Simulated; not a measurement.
# Calculations on CH6OSSi

Part 1: Relaxation

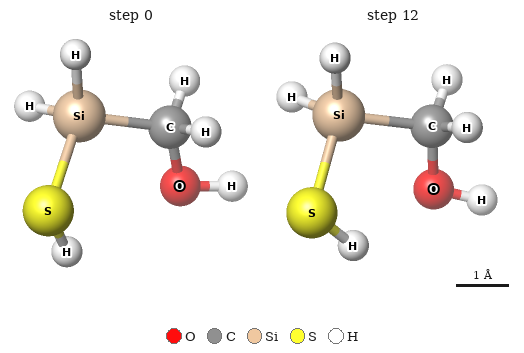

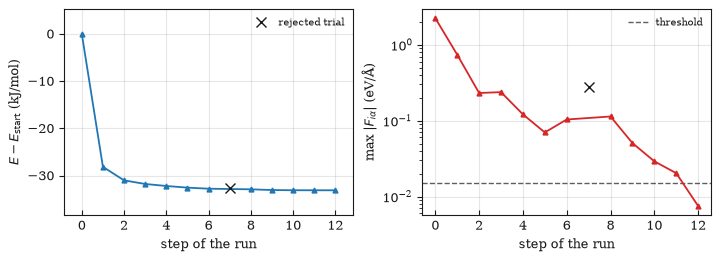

First and last geometry of a relaxation of CH6OSSi, with the history of the run. The picture is a ball-and-stick view, seen at a tilt.

The run was meant to prepare an end point of a later path (torsion) calculation, from a guessed geometry; whether the relaxed structure still is that end point isn't judged here.

The calculation used an electronic-structure code, RKS PBE/def2-SVP.

The input:
```yaml
crystal:
  periodic: [false, false, false]
  atoms:
    - { symbol: O, position_ang: [-0.7899, 0.8751, -1.1901] }
    - { symbol: C, position_ang: [-0.5875, 0.6828, 0.1896] }
    - { symbol: Si, position_ang: [0.257, -0.9106, 0.6304] }
    - { symbol: S, position_ang: [2.2391, -0.9863, -0.4048] }
    - { symbol: H, position_ang: [-1.2543, 1.7893, -1.2933] }
    - { symbol: H, position_ang: [0.0116, 1.5449, 0.5547] }
    - { symbol: H, position_ang: [-1.5229, 0.7189, 0.7092] }
    - { symbol: H, position_ang: [-0.4811, -2.0789, 0.2487] }
    - { symbol: H, position_ang: [0.559, -0.9485, 2.1474] }
    - { symbol: H, position_ang: [1.652, -0.7379, -1.5889] }
basis:
  gaussian: { orbitals: def2-SVP }
hamiltonian:
  xc: pbe
relax:
  f_tol: 0.015
  max_steps: 40
```

Launched with:
```bash
dft run input.yaml --threads 2 --pin off --max-ram 3072MiB --backend cpu --events-out ev --progress --plain --runs-dir out
```

**Read the history and describe the run.**

It converged. After 11 accepted moves (12 points after the start) the energy has fallen by 33.1 kJ/mol. The largest force component goes from 2.2 to 0.0075 eV/Å. The line search rejected the trial step at point 7 of the run, counted from 0. The atom that moves furthest after the best rigid fit is H10 (0.49 Å). Largest moves by element: H 0.49 Å, O 0.19 Å, S 0.18 Å, Si 0.07 Å, C 0.02 Å. Near-neighbour distances that change, for instance: Si3–S4 2.237 → 2.159 Å, Si3–H8 1.434 → 1.506 Å, O1–H5 1.031 → 0.974 Å, C2–Si3 1.856 → 1.913 Å. Bond angles that change, for instance: O1–C2–Si3 114.5° → 106.8°, O1–C2–H6 107.1° → 112.7°, S4–Si3–H8 107.8° → 113.0°. The run took 21 s on 2 threads of Arm Neoverse V2 (shared host), peak memory 0.14 GiB.

```tsv
step	E − E(0), kJ/mol	largest force component, eV/Å	note
0	0.00	2.2483	
1	-28.17	0.7418	
2	-31.03	0.2316	
3	-31.79	0.2378	
4	-32.22	0.1212	
5	-32.57	0.0700	
6	-32.80	0.1036	
7	-32.59	0.2759	rejected
8	-32.92	0.1135	
9	-33.08	0.0507	
10	-33.12	0.0291	
11	-33.13	0.0203	
12	-33.13	0.0075
```

Part 2: Relaxation

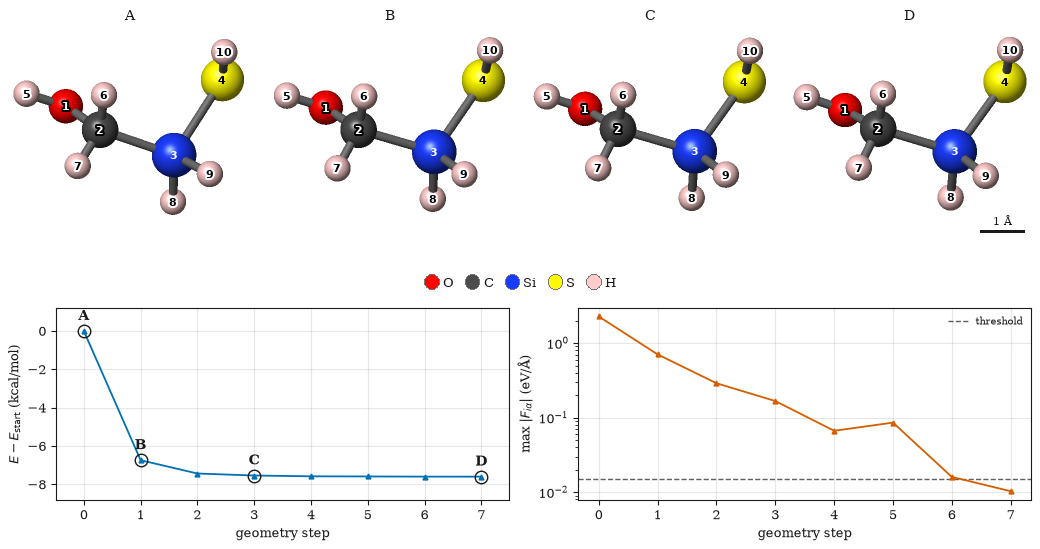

Frames of a relaxation of CH$_{6}$OSSi, marked on the history of the run. Style: ball-and-stick. Shown face on.

The run was meant to prepare an end point of a later path (torsion) calculation, from a guessed geometry; whether the relaxed structure still is that end point isn't judged here.

Theory: RKS PBE/def2-SVP.

Input
```yaml
crystal:
  periodic: [false, false, false]
  atoms:
    - { symbol: O, position_ang: [-0.7899, 0.8751, -1.1901] }
    - { symbol: C, position_ang: [-0.5875, 0.6828, 0.1896] }
    - { symbol: Si, position_ang: [0.257, -0.9106, 0.6304] }
    - { symbol: S, position_ang: [2.2391, -0.9863, -0.4048] }
    - { symbol: H, position_ang: [-1.2543, 1.7893, -1.2933] }
    - { symbol: H, position_ang: [0.0116, 1.5449, 0.5547] }
    - { symbol: H, position_ang: [-1.5229, 0.7189, 0.7092] }
    - { symbol: H, position_ang: [-0.4811, -2.0789, 0.2487] }
    - { symbol: H, position_ang: [0.559, -0.9485, 2.1474] }
    - { symbol: H, position_ang: [2.69258, 0.0322, 0.34719] }
basis:
  gaussian: { orbitals: def2-SVP }
hamiltonian:
  xc: pbe
relax:
  f_tol: 0.015
  max_steps: 40
```

Run as
```bash
dft run input.yaml --threads 2 --pin off --max-ram 3072MiB --backend cpu --events-out ev --progress --plain --runs-dir out
```

### Describe the path.

After 7 geometry steps the energy has fallen by 7.59 kcal/mol. Largest force component: 2.3 eV/Å at the start, 0.01 eV/Å at the end. H8 moves most after the best rigid fit: 0.15 Å. Largest moves by element: H 0.15 Å, O 0.09 Å, Si 0.09 Å, C 0.08 Å, S 0.07 Å. Among the contacts that change: Si3–S4 2.237 → 2.164 Å, Si3–H8 1.434 → 1.501 Å, O1–H5 1.031 → 0.974 Å, C2–H7 1.071 → 1.122 Å. Bond angles that change, for instance: O1–C2–H6 107.1° → 113.5°, C2–Si3–S4 108.8° → 114.2°, O1–C2–Si3 114.5° → 109.5°. The run took 13 s on 2 threads of Arm Neoverse V2, on a shared host, peak memory 0.14 GiB. From step 0 to 1: H10 moves most (0.15 Å), energy −6.74 kcal/mol. From step 1 to 3: H8 moves most (0.05 Å), energy −0.80 kcal/mol. From step 3 to 7: H atoms move most (0.03 Å), energy −0.06 kcal/mol.

Part 3: Path

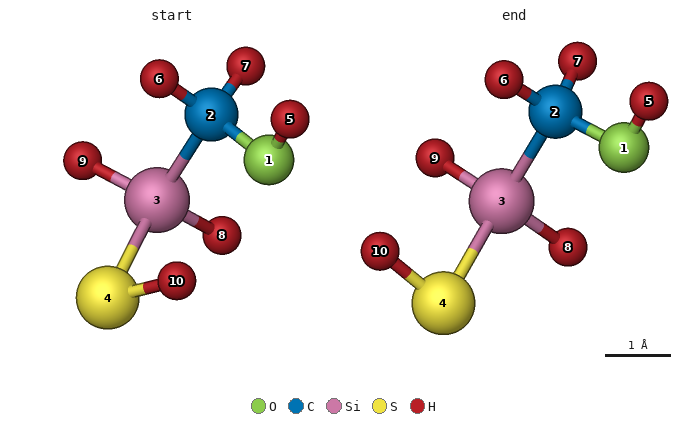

The two relaxed end points of a path for CH6OSSi. The picture is a ball-and-stick view, seen from a free direction.

Theory: RKS PBE/def2-SVP.

Set-up: 9 movable images; climbing image; force threshold 0.05 eV/Å; iteration limit 60.

Start:
```xyz
10

O    -0.6554    0.7389   -1.2098
C    -0.5809    0.6875    0.2130
Si    0.2964   -0.9518    0.6611
S     2.0982   -0.9962   -0.5272
H    -0.9605    1.6271   -1.4689
H     0.0143    1.5288    0.6447
H    -1.5887    0.7162    0.6978
H    -0.6232   -2.1105    0.3794
H     0.6622   -0.9711    2.1195
H     1.4207   -0.3201   -1.5065
```

End:
```xyz
10

O    -1.1958    0.7423   -1.1764
C    -0.6244    0.7480    0.1188
Si    0.2367   -0.9234    0.4406
S     1.8653   -1.3565   -0.9163
H    -1.5969    1.6163   -1.3327
H     0.1300    1.5628    0.2702
H    -1.3807    0.8759    0.9383
H    -0.7284   -2.0535    0.2323
H     0.7111   -0.9041    1.8724
H     2.6660   -0.3590   -0.4443
```

### Predict the minimum-energy path and its barrier.

The energy climbs by 2.59 kcal/mol to image 5 and then falls by 0.62 kcal/mol, so the end point sits at +1.96 kcal/mol. The motion is a rotation about the Si3–S4 bond by about 100°. No bond forms or breaks between the ends. Bond angles that change up to the highest image, for instance: S4–Si3–H8 113.0° → 106.9°, C2–Si3–S4 105.8° → 111.0°. The band is converged.

Energies of the converged images:

| image | path (Å) | E (kcal/mol) |
| --- | --- | --- |
| 0 | 0.00 | 0.00 |
| 1 | 0.25 | 0.15 |
| 2 | 0.50 | 0.78 |
| 3 | 0.76 | 1.68 |
| 4 | 1.01 | 2.37 |
| 5 | 1.26 | 2.59 |
| 6 | 1.48 | 2.52 |
| 7 | 1.70 | 2.33 |
| 8 | 1.91 | 2.15 |
| 9 | 2.13 | 2.01 |
| 10 | 2.35 | 1.96 |

The geometry at the top of the path:

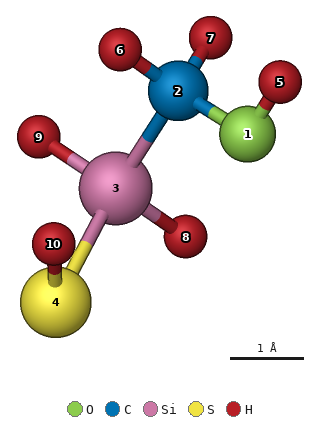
